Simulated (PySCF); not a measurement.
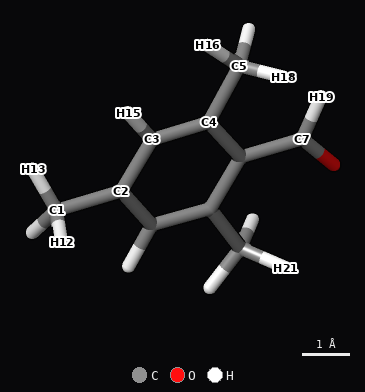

Starting structure of C$_{10}$H$_{12}$O. Style: stick. Shown from a free direction.

The start comes from GFN2-xTB. Its atoms were then displaced at random by about 0.01 Å.

Level of theory: PBE0-D3(BJ)/def2-SVP geometry optimisation, gas phase in PySCF 2.14.0, density-fitted response routines.

```xyz
23

C     3.2081    0.1241    0.0010
C     1.6878    0.0673    0.0077
C     0.9075    1.1576    0.4020
C    -0.4221    1.1189    0.4099
C    -1.2068    2.3308    0.8532
C    -1.1132   -0.0572   -0.0042
C    -2.5604   -0.1244    0.0038
O    -3.2471   -1.0508   -0.3352
C    -0.3445   -1.1653   -0.3954
C    -0.9830   -2.4446   -0.8562
C     1.0316   -1.0834   -0.3902
H     3.5349    0.5161   -0.9657
H     3.5215    0.8443    0.7508
H     3.6115   -0.8285    0.1659
H     1.4247    2.0524    0.7302
H    -0.5036    3.1389    1.1392
H    -1.8168    2.1321    1.7342
H    -1.8601    2.7211    0.0792
H    -3.0577    0.7967    0.3612
H    -1.6323   -2.8485   -0.0733
H    -1.6491   -2.2593   -1.7279
H    -0.2165   -3.1935   -1.1523
H     1.6334   -1.9214   -0.7349
```

Q: What does the optimiser find from here?

A: H13 moves most after the best rigid fit: 0.064 Å. Largest moves by element: H 0.064 Å, C 0.040 Å, O 0.038 Å. Among the contacts that change: C3–C4 1.330 → 1.393 Å, C1–H14 1.048 → 1.099 Å, C6–C7 1.449 → 1.475 Å, C1–C2 1.521 → 1.499 Å. Among the angles between lasting bonds that change: H13–C1–H14 112.5° → 108.4°, C2–C1–H13 108.1° → 111.6°, H12–C1–H14 110.5° → 107.3°. The energy falls by 24.9 kJ/mol in 14 geometry steps.

The structure at the end:

```xyz
23

C     3.1979    0.1485   -0.0082
C     1.7008    0.0687    0.0127
C     0.9313    1.1634    0.4154
C    -0.4615    1.1230    0.4145
C    -1.2118    2.3487    0.8664
C    -1.1155   -0.0617   -0.0051
C    -2.5897   -0.1018    0.0038
O    -3.2818   -1.0380   -0.3276
C    -0.3545   -1.1843   -0.4170
C    -0.9816   -2.4679   -0.8718
C     1.0375   -1.0901   -0.3954
H     3.5514    0.5380   -0.9778
H     3.5778    0.8234    0.7724
H     3.6570   -0.8400    0.1334
H     1.4338    2.0781    0.7433
H    -0.5056    3.1437    1.1418
H    -1.8432    2.1494    1.7458
H    -1.8682    2.7486    0.0785
H    -3.0790    0.8377    0.3560
H    -1.6214   -2.9028   -0.0906
H    -1.6469   -2.3085   -1.7323
H    -0.2044   -3.1948   -1.1464
H     1.6254   -1.9577   -0.7092
```

After the run, drawn alike:

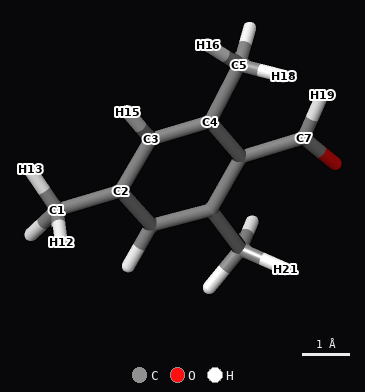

Time and hardware: the PBE0-D3(BJ)/def2-SVP geometry optimisation behind this (23 atoms in its input) took 3.9 min on 2 threads of Intel Xeon Platinum 8488C, with a peak memory of 1.4 GiB. The host was shared with other jobs.
